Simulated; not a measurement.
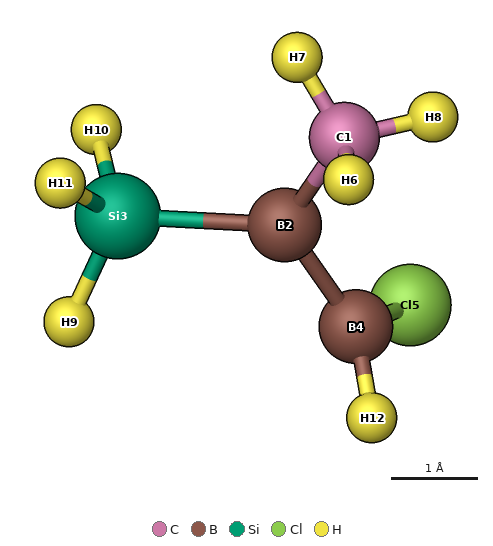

Figure 1. The structure as given in the input (ball-and-stick view, seen at a tilt; atoms are numbered from 1 in the order of the input).

## Molecular dynamics of CH7B2ClSi (part 1 of 5)

- system: CH7B2ClSi, SMILES CB([SiH3])BCl
- method: RKS CAM-B3LYP-D4/STO-3G

It belongs to a series of runs on one base structure; here: dynamics from the start. Figures and captions count atoms from 1; the log counts them from 0 in places.

Output:
```
Engine: dft, x86_64-unknown-linux-gnu
Functional definition: CAM-B3LYP
  parameter alpha = 0.19
  parameter beta = 0.46
  parameter omega = 0.33/bohr
  parameter ac = 0.81
  exchange = (1 - alpha - beta)*b88_x + beta*b88_x_sr(omega) + alpha*exact_x + beta*exact_x_lr(omega)
  correlation = (1 - ac)*vwn5_c + ac*lyp_c
546 factors; integrals over basis functions are off by at most 5.3e-5 eV
243 factors; integrals over basis functions are off by at most 5.9e-7 eV
mean field evaluation 1: about -22642.9787 eV, gradient 1.8e1 eV
mean field evaluation 2: about -22644.0434 eV, gradient 1.0e1 eV
mean field evaluation 4: about -22644.4350 eV, gradient 3.6e-1 eV
mean field evaluation 8: about -22644.3657 eV, gradient 4.3e-3 eV
mean field -22644.36573239 eV, -832.1650917628 hartree, gradient 7.7e-5 eV, S^2 0.000000; 0 other end points of the search recorded, 0 dependent functions left out
the calculation of the forces begins
reference -22644.36583740 eV, -832.1650956221 hartree; 27, 27 occupied and 13, 13 virtual orbitals, 546 factors
md step     0: t =     0.00 fs  T =    91.7 K  F+E_penalty+E_count = -22644.60405802 eV  E_kin = 0.142186 eV  (21 SCF iters)
these checks for a lower state are left out or cut short: starts, cluster_reference, orbital_swaps, neighbouring_geometries, increment
546 factors; integrals over basis functions are off by at most 5.3e-5 eV
243 factors; integrals over basis functions are off by at most 6.0e-7 eV
mean field evaluation 16: about -22644.3596 eV, gradient 4.3e-4 eV
mean field -22644.35962602 eV, -832.1648673579 hartree, gradient 1.0e-5 eV, S^2 0.000000; 0 other end points of the search recorded, 0 dependent functions left out
the calculation of the forces begins
reference -22644.35973111 eV, -832.1648712201 hartree; 27, 27 occupied and 13, 13 virtual orbitals, 546 factors
md step     1: t =     0.50 fs  T =    92.0 K  F+E_penalty+E_count = -22644.59791207 eV  E_kin = 0.142762 eV  (22 SCF iters)
[... from here on the SCF iterations and repeated set-up lines of each step are left out, up to the last step ...]
md step     2: t =     1.00 fs  T =    91.0 K  F+E_penalty+E_count = -22644.58021688 eV  E_kin = 0.141135 eV  (21 SCF iters)
md step     3: t =     1.50 fs  T =    76.2 K  F+E_penalty+E_count = -22644.55598537 eV  E_kin = 0.118193 eV  (22 SCF iters)
md step     4: t =     2.00 fs  T =    60.1 K  F+E_penalty+E_count = -22644.53597810 eV  E_kin = 0.093154 eV  (21 SCF iters)
md step     5: t =     2.50 fs  T =    58.2 K  F+E_penalty+E_count = -22644.52802343 eV  E_kin = 0.090226 eV  (21 SCF iters)
md step     6: t =     3.00 fs  T =    60.3 K  F+E_penalty+E_count = -22644.53358732 eV  E_kin = 0.093601 eV  (20 SCF iters)
md step     7: t =     3.50 fs  T =    71.0 K  F+E_penalty+E_count = -22644.54850722 eV  E_kin = 0.110120 eV  (20 SCF iters)
md step     8: t =     4.00 fs  T =    83.6 K  F+E_penalty+E_count = -22644.56342265 eV  E_kin = 0.129604 eV  (22 SCF iters)
md step     9: t =     4.50 fs  T =    87.5 K  F+E_penalty+E_count = -22644.56965252 eV  E_kin = 0.135790 eV  (22 SCF iters)
md step    10: t =     5.00 fs  T =    81.1 K  F+E_penalty+E_count = -22644.56361269 eV  E_kin = 0.125720 eV  (22 SCF iters)
md step    11: t =     5.50 fs  T =    72.0 K  F+E_penalty+E_count = -22644.54775335 eV  E_kin = 0.111751 eV  (22 SCF iters)
md step    12: t =     6.00 fs  T =    61.9 K  F+E_penalty+E_count = -22644.52779137 eV  E_kin = 0.096048 eV  (22 SCF iters)
md step    13: t =     6.50 fs  T =    49.0 K  F+E_penalty+E_count = -22644.51089060 eV  E_kin = 0.075947 eV  (21 SCF iters)
md step    14: t =     7.00 fs  T =    40.7 K  F+E_penalty+E_count = -22644.50256258 eV  E_kin = 0.063208 eV  (21 SCF iters)
md step    15: t =     7.50 fs  T =    42.0 K  F+E_penalty+E_count = -22644.50382689 eV  E_kin = 0.065076 eV  (21 SCF iters)
md step    16: t =     8.00 fs  T =    43.6 K  F+E_penalty+E_count = -22644.51269235 eV  E_kin = 0.067635 eV  (20 SCF iters)
md step    17: t =     8.50 fs  T =    49.6 K  F+E_penalty+E_count = -22644.52703039 eV  E_kin = 0.076874 eV  (21 SCF iters)
md step    18: t =     9.00 fs  T =    63.2 K  F+E_penalty+E_count = -22644.54174527 eV  E_kin = 0.098021 eV  (20 SCF iters)
md step    19: t =     9.50 fs  T =    73.9 K  F+E_penalty+E_count = -22644.54994241 eV  E_kin = 0.114619 eV  (23 SCF iters)
md step    20: t =    10.00 fs  T =    73.3 K  F+E_penalty+E_count = -22644.54807160 eV  E_kin = 0.113711 eV  (20 SCF iters)
md step    21: t =    10.50 fs  T =    70.0 K  F+E_penalty+E_count = -22644.53701449 eV  E_kin = 0.108583 eV  (20 SCF iters)
md step    22: t =    11.00 fs  T =    61.1 K  F+E_penalty+E_count = -22644.52257824 eV  E_kin = 0.094833 eV  (20 SCF iters)
md step    23: t =    11.50 fs  T =    52.4 K  F+E_penalty+E_count = -22644.51060365 eV  E_kin = 0.081332 eV  (20 SCF iters)
md step    24: t =    12.00 fs  T =    47.6 K  F+E_penalty+E_count = -22644.50348122 eV  E_kin = 0.073896 eV  (21 SCF iters)
md step    25: t =    12.50 fs  T =    45.4 K  F+E_penalty+E_count = -22644.50320492 eV  E_kin = 0.070413 eV  (21 SCF iters)
md step    26: t =    13.00 fs  T =    50.3 K  F+E_penalty+E_count = -22644.51161744 eV  E_kin = 0.078024 eV  (20 SCF iters)
md step    27: t =    13.50 fs  T =    60.1 K  F+E_penalty+E_count = -22644.52616455 eV  E_kin = 0.093202 eV  (20 SCF iters)
md step    28: t =    14.00 fs  T =    67.0 K  F+E_penalty+E_count = -22644.53964011 eV  E_kin = 0.103977 eV  (21 SCF iters)
md step    29: t =    14.50 fs  T =    66.5 K  F+E_penalty+E_count = -22644.54533585 eV  E_kin = 0.103128 eV  (21 SCF iters)
md step    30: t =    15.00 fs  T =    60.5 K  F+E_penalty+E_count = -22644.54208103 eV  E_kin = 0.093798 eV  (21 SCF iters)
md step    31: t =    15.50 fs  T =    53.5 K  F+E_penalty+E_count = -22644.53193350 eV  E_kin = 0.082941 eV  (21 SCF iters)
md step    32: t =    16.00 fs  T =    46.0 K  F+E_penalty+E_count = -22644.51984915 eV  E_kin = 0.071386 eV  (21 SCF iters)
md step    33: t =    16.50 fs  T =    48.0 K  F+E_penalty+E_count = -22644.51079508 eV  E_kin = 0.074415 eV  (20 SCF iters)
md step    34: t =    17.00 fs  T =    39.9 K  F+E_penalty+E_count = -22644.50705939 eV  E_kin = 0.061868 eV  (21 SCF iters)
md step    35: t =    17.50 fs  T =    42.0 K  F+E_penalty+E_count = -22644.51187639 eV  E_kin = 0.065166 eV  (21 SCF iters)
md step    36: t =    18.00 fs  T =    45.8 K  F+E_penalty+E_count = -22644.52327906 eV  E_kin = 0.071096 eV  (20 SCF iters)
md step    37: t =    18.50 fs  T =    54.7 K  F+E_penalty+E_count = -22644.53760160 eV  E_kin = 0.084838 eV  (21 SCF iters)
md step    38: t =    19.00 fs  T =    62.7 K  F+E_penalty+E_count = -22644.55003340 eV  E_kin = 0.097184 eV  (20 SCF iters)
md step    39: t =    19.50 fs  T =    67.3 K  F+E_penalty+E_count = -22644.55528173 eV  E_kin = 0.104414 eV  (21 SCF iters)
md step    40: t =    20.00 fs  T =    71.4 K  F+E_penalty+E_count = -22644.55199304 eV  E_kin = 0.110760 eV  (20 SCF iters)
md step    41: t =    20.50 fs  T =    69.5 K  F+E_penalty+E_count = -22644.54164315 eV  E_kin = 0.107812 eV  (22 SCF iters)
md step    42: t =    21.00 fs  T =    65.0 K  F+E_penalty+E_count = -22644.52946623 eV  E_kin = 0.100803 eV  (24 SCF iters)
md step    43: t =    21.50 fs  T =    58.8 K  F+E_penalty+E_count = -22644.51827040 eV  E_kin = 0.091184 eV  (22 SCF iters)
md step    44: t =    22.00 fs  T =    54.1 K  F+E_penalty+E_count = -22644.51179685 eV  E_kin = 0.083896 eV  (21 SCF iters)
md step    45: t =    22.50 fs  T =    55.3 K  F+E_penalty+E_count = -22644.51444158 eV  E_kin = 0.085749 eV  (20 SCF iters)
md step    46: t =    23.00 fs  T =    64.6 K  F+E_penalty+E_count = -22644.52399527 eV  E_kin = 0.100230 eV  (20 SCF iters)
md step    47: t =    23.50 fs  T =    64.4 K  F+E_penalty+E_count = -22644.53463478 eV  E_kin = 0.099865 eV  (21 SCF iters)
md step    48: t =    24.00 fs  T =    69.2 K  F+E_penalty+E_count = -22644.54190723 eV  E_kin = 0.107326 eV  (20 SCF iters)
md step    49: t =    24.50 fs  T =    68.1 K  F+E_penalty+E_count = -22644.54464809 eV  E_kin = 0.105675 eV  (22 SCF iters)
md step    50: t =    25.00 fs  T =    71.3 K  F+E_penalty+E_count = -22644.54369947 eV  E_kin = 0.110522 eV  (22 SCF iters)
md step    51: t =    25.50 fs  T =    65.6 K  F+E_penalty+E_count = -22644.54061130 eV  E_kin = 0.101830 eV  (21 SCF iters)
md step    52: t =    26.00 fs  T =    66.7 K  F+E_penalty+E_count = -22644.53774388 eV  E_kin = 0.103533 eV  (21 SCF iters)
md step    53: t =    26.50 fs  T =    73.2 K  F+E_penalty+E_count = -22644.53699290 eV  E_kin = 0.113471 eV  (21 SCF iters)
md step    54: t =    27.00 fs  T =    82.5 K  F+E_penalty+E_count = -22644.53994354 eV  E_kin = 0.128015 eV  (20 SCF iters)
md step    55: t =    27.50 fs  T =    83.3 K  F+E_penalty+E_count = -22644.54539318 eV  E_kin = 0.129194 eV  (21 SCF iters)
md step    56: t =    28.00 fs  T =    87.7 K  F+E_penalty+E_count = -22644.54997169 eV  E_kin = 0.136014 eV  (21 SCF iters)
md step    57: t =    28.50 fs  T =    86.9 K  F+E_penalty+E_count = -22644.55179571 eV  E_kin = 0.134862 eV  (21 SCF iters)
md step    58: t =    29.00 fs  T =    95.1 K  F+E_penalty+E_count = -22644.55055698 eV  E_kin = 0.147565 eV  (21 SCF iters)
md step    59: t =    29.50 fs  T =    92.6 K  F+E_penalty+E_count = -22644.54419505 eV  E_kin = 0.143601 eV  (22 SCF iters)
md step    60: t =    30.00 fs  T =    83.1 K  F+E_penalty+E_count = -22644.53168335 eV  E_kin = 0.128821 eV  (21 SCF iters)
md step    61: t =    30.50 fs  T =    76.5 K  F+E_penalty+E_count = -22644.51526236 eV  E_kin = 0.118730 eV  (21 SCF iters)
md step    62: t =    31.00 fs  T =    74.1 K  F+E_penalty+E_count = -22644.49918604 eV  E_kin = 0.114961 eV  (21 SCF iters)
md step    63: t =    31.50 fs  T =    72.9 K  F+E_penalty+E_count = -22644.48607463 eV  E_kin = 0.113001 eV  (20 SCF iters)
md step    64: t =    32.00 fs  T =    67.9 K  F+E_penalty+E_count = -22644.47698232 eV  E_kin = 0.105359 eV  (21 SCF iters)
md step    65: t =    32.50 fs  T =    65.2 K  F+E_penalty+E_count = -22644.47325631 eV  E_kin = 0.101138 eV  (24 SCF iters)
md step    66: t =    33.00 fs  T =    68.2 K  F+E_penalty+E_count = -22644.47322829 eV  E_kin = 0.105725 eV  (21 SCF iters)
md step    67: t =    33.50 fs  T =    70.7 K  F+E_penalty+E_count = -22644.47473672 eV  E_kin = 0.109595 eV  (21 SCF iters)
md step    68: t =    34.00 fs  T =    79.9 K  F+E_penalty+E_count = -22644.47617213 eV  E_kin = 0.123905 eV  (21 SCF iters)
md step    69: t =    34.50 fs  T =    86.3 K  F+E_penalty+E_count = -22644.47458143 eV  E_kin = 0.133884 eV  (21 SCF iters)
md step    70: t =    35.00 fs  T =    83.1 K  F+E_penalty+E_count = -22644.46863282 eV  E_kin = 0.128961 eV  (21 SCF iters)
md step    71: t =    35.50 fs  T =    78.3 K  F+E_penalty+E_count = -22644.46005020 eV  E_kin = 0.121488 eV  (20 SCF iters)
md step    72: t =    36.00 fs  T =    68.9 K  F+E_penalty+E_count = -22644.45271720 eV  E_kin = 0.106949 eV  (21 SCF iters)
md step    73: t =    36.50 fs  T =    69.5 K  F+E_penalty+E_count = -22644.44802265 eV  E_kin = 0.107834 eV  (21 SCF iters)
md step    74: t =    37.00 fs  T =    69.9 K  F+E_penalty+E_count = -22644.44677296 eV  E_kin = 0.108381 eV  (20 SCF iters)
md step    75: t =    37.50 fs  T =    72.6 K  F+E_penalty+E_count = -22644.45004751 eV  E_kin = 0.112592 eV  (21 SCF iters)
md step    76: t =    38.00 fs  T =    79.2 K  F+E_penalty+E_count = -22644.45858958 eV  E_kin = 0.122887 eV  (21 SCF iters)
md step    77: t =    38.50 fs  T =    91.9 K  F+E_penalty+E_count = -22644.47102049 eV  E_kin = 0.142623 eV  (22 SCF iters)
md step    78: t =    39.00 fs  T =   103.5 K  F+E_penalty+E_count = -22644.48357215 eV  E_kin = 0.160506 eV  (22 SCF iters)
md step    79: t =    39.50 fs  T =   117.0 K  F+E_penalty+E_count = -22644.49376403 eV  E_kin = 0.181488 eV  (27 SCF iters)
md step    80: t =    40.00 fs  T =   125.3 K  F+E_penalty+E_count = -22644.49714712 eV  E_kin = 0.194424 eV  (27 SCF iters)
md step    81: t =    40.50 fs  T =   115.9 K  F+E_penalty+E_count = -22644.49240882 eV  E_kin = 0.179747 eV  (26 SCF iters)
md step    82: t =    41.00 fs  T =   116.2 K  F+E_penalty+E_count = -22644.48167187 eV  E_kin = 0.180165 eV  (27 SCF iters)
md step    83: t =    41.50 fs  T =   113.5 K  F+E_penalty+E_count = -22644.46869448 eV  E_kin = 0.176121 eV  (26 SCF iters)
md step    84: t =    42.00 fs  T =   106.1 K  F+E_penalty+E_count = -22644.45997648 eV  E_kin = 0.164524 eV  (21 SCF iters)
md step    85: t =    42.50 fs  T =   111.6 K  F+E_penalty+E_count = -22644.45721221 eV  E_kin = 0.173112 eV  (22 SCF iters)
md step    86: t =    43.00 fs  T =   112.4 K  F+E_penalty+E_count = -22644.45675507 eV  E_kin = 0.174269 eV  (21 SCF iters)
md step    87: t =    43.50 fs  T =   112.6 K  F+E_penalty+E_count = -22644.45703475 eV  E_kin = 0.174688 eV  (24 SCF iters)
md step    88: t =    44.00 fs  T =   113.0 K  F+E_penalty+E_count = -22644.45834431 eV  E_kin = 0.175288 eV  (27 SCF iters)
md step    89: t =    44.50 fs  T =   113.5 K  F+E_penalty+E_count = -22644.45998966 eV  E_kin = 0.175991 eV  (27 SCF iters)
md step    90: t =    45.00 fs  T =   104.0 K  F+E_penalty+E_count = -22644.46110688 eV  E_kin = 0.161379 eV  (27 SCF iters)
md step    91: t =    45.50 fs  T =   109.6 K  F+E_penalty+E_count = -22644.46085967 eV  E_kin = 0.170043 eV  (27 SCF iters)
md step    92: t =    46.00 fs  T =   114.2 K  F+E_penalty+E_count = -22644.46100052 eV  E_kin = 0.177076 eV  (21 SCF iters)
md step    93: t =    46.50 fs  T =   112.6 K  F+E_penalty+E_count = -22644.46330325 eV  E_kin = 0.174664 eV  (20 SCF iters)
md step    94: t =    47.00 fs  T =   106.8 K  F+E_penalty+E_count = -22644.46718340 eV  E_kin = 0.165595 eV  (21 SCF iters)
md step    95: t =    47.50 fs  T =   115.9 K  F+E_penalty+E_count = -22644.47308506 eV  E_kin = 0.179777 eV  (20 SCF iters)
md step    96: t =    48.00 fs  T =   123.8 K  F+E_penalty+E_count = -22644.48104912 eV  E_kin = 0.192013 eV  (20 SCF iters)
md step    97: t =    48.50 fs  T =   129.0 K  F+E_penalty+E_count = -22644.48833750 eV  E_kin = 0.200067 eV  (21 SCF iters)
md step    98: t =    49.00 fs  T =   132.0 K  F+E_penalty+E_count = -22644.49383765 eV  E_kin = 0.204674 eV  (22 SCF iters)
md step    99: t =    49.50 fs  T =   140.8 K  F+E_penalty+E_count = -22644.49738758 eV  E_kin = 0.218388 eV  (28 SCF iters)
md step   100: t =    50.00 fs  T =   143.1 K  F+E_penalty+E_count = -22644.49830853 eV  E_kin = 0.221946 eV  (27 SCF iters)
md step   101: t =    50.50 fs  T =   144.7 K  F+E_penalty+E_count = -22644.49661346 eV  E_kin = 0.224415 eV  (26 SCF iters)
md step   102: t =    51.00 fs  T =   148.6 K  F+E_penalty+E_count = -22644.49389744 eV  E_kin = 0.230554 eV  (27 SCF iters)
md step   103: t =    51.50 fs  T =   148.4 K  F+E_penalty+E_count = -22644.49306207 eV  E_kin = 0.230212 eV  (27 SCF iters)
md step   104: t =    52.00 fs  T =   139.6 K  F+E_penalty+E_count = -22644.49449570 eV  E_kin = 0.216544 eV  (26 SCF iters)
md step   105: t =    52.50 fs  T =   145.0 K  F+E_penalty+E_count = -22644.49778682 eV  E_kin = 0.224979 eV  (26 SCF iters)
md step   106: t =    53.00 fs  T =   160.4 K  F+E_penalty+E_count = -22644.50015011 eV  E_kin = 0.248795 eV  (26 SCF iters)
md step   107: t =    53.50 fs  T =   159.2 K  F+E_penalty+E_count = -22644.49943901 eV  E_kin = 0.247015 eV  (24 SCF iters)
md step   108: t =    54.00 fs  T =   153.9 K  F+E_penalty+E_count = -22644.49913795 eV  E_kin = 0.238700 eV  (26 SCF iters)
md step   109: t =    54.50 fs  T =   160.7 K  F+E_penalty+E_count = -22644.49977392 eV  E_kin = 0.249188 eV  (27 SCF iters)
md step   110: t =    55.00 fs  T =   161.4 K  F+E_penalty+E_count = -22644.49908341 eV  E_kin = 0.250378 eV  (26 SCF iters)
md step   111: t =    55.50 fs  T =   144.1 K  F+E_penalty+E_count = -22644.49684188 eV  E_kin = 0.223507 eV  (27 SCF iters)
md step   112: t =    56.00 fs  T =   136.9 K  F+E_penalty+E_count = -22644.49359644 eV  E_kin = 0.212337 eV  (27 SCF iters)
md step   113: t =    56.50 fs  T =   134.3 K  F+E_penalty+E_count = -22644.49153734 eV  E_kin = 0.208294 eV  (27 SCF iters)
md step   114: t =    57.00 fs  T =   142.9 K  F+E_penalty+E_count = -22644.49035379 eV  E_kin = 0.221638 eV  (28 SCF iters)
md step   115: t =    57.50 fs  T =   140.7 K  F+E_penalty+E_count = -22644.48795325 eV  E_kin = 0.218249 eV  (22 SCF iters)
md step   116: t =    58.00 fs  T =   136.3 K  F+E_penalty+E_count = -22644.48588546 eV  E_kin = 0.211369 eV  (20 SCF iters)
md step   117: t =    58.50 fs  T =   137.1 K  F+E_penalty+E_count = -22644.48513381 eV  E_kin = 0.212594 eV  (20 SCF iters)
md step   118: t =    59.00 fs  T =   134.3 K  F+E_penalty+E_count = -22644.48454390 eV  E_kin = 0.208285 eV  (20 SCF iters)
md step   119: t =    59.50 fs  T =   132.6 K  F+E_penalty+E_count = -22644.48285127 eV  E_kin = 0.205640 eV  (28 SCF iters)
md step   120: t =    60.00 fs  T =   129.8 K  F+E_penalty+E_count = -22644.48082362 eV  E_kin = 0.201344 eV  (27 SCF iters)
md step   121: t =    60.50 fs  T =   131.0 K  F+E_penalty+E_count = -22644.47774394 eV  E_kin = 0.203169 eV  (28 SCF iters)
md step   122: t =    61.00 fs  T =   123.7 K  F+E_penalty+E_count = -22644.47119489 eV  E_kin = 0.191860 eV  (27 SCF iters)
md step   123: t =    61.50 fs  T =   114.6 K  F+E_penalty+E_count = -22644.46075555 eV  E_kin = 0.177788 eV  (26 SCF iters)
md step   124: t =    62.00 fs  T =   105.3 K  F+E_penalty+E_count = -22644.44804720 eV  E_kin = 0.163399 eV  (27 SCF iters)
md step   125: t =    62.50 fs  T =    96.2 K  F+E_penalty+E_count = -22644.43723199 eV  E_kin = 0.149175 eV  (21 SCF iters)
md step   126: t =    63.00 fs  T =    82.2 K  F+E_penalty+E_count = -22644.43150276 eV  E_kin = 0.127499 eV  (21 SCF iters)
md step   127: t =    63.50 fs  T =    88.1 K  F+E_penalty+E_count = -22644.43301720 eV  E_kin = 0.136681 eV  (24 SCF iters)
md step   128: t =    64.00 fs  T =    96.0 K  F+E_penalty+E_count = -22644.43997375 eV  E_kin = 0.148851 eV  (22 SCF iters)
md step   129: t =    64.50 fs  T =   108.2 K  F+E_penalty+E_count = -22644.45010731 eV  E_kin = 0.167885 eV  (22 SCF iters)
md step   130: t =    65.00 fs  T =   121.9 K  F+E_penalty+E_count = -22644.45947011 eV  E_kin = 0.189069 eV  (28 SCF iters)
md step   131: t =    65.50 fs  T =   120.4 K  F+E_penalty+E_count = -22644.46333314 eV  E_kin = 0.186721 eV  (28 SCF iters)
md step   132: t =    66.00 fs  T =   123.8 K  F+E_penalty+E_count = -22644.46079055 eV  E_kin = 0.192064 eV  (28 SCF iters)
```

Cost: the CAM-B3LYP-D4/STO-3G dynamics run behind this (12 atoms in its input) took 9.5 min of wall time on one thread (processor not recorded). Command: `dft run input.yaml --threads 1 --pin off --max-ram 2048MiB --backend cpu --events-out ev --progress --plain --runs-dir out`. The program was a development build.
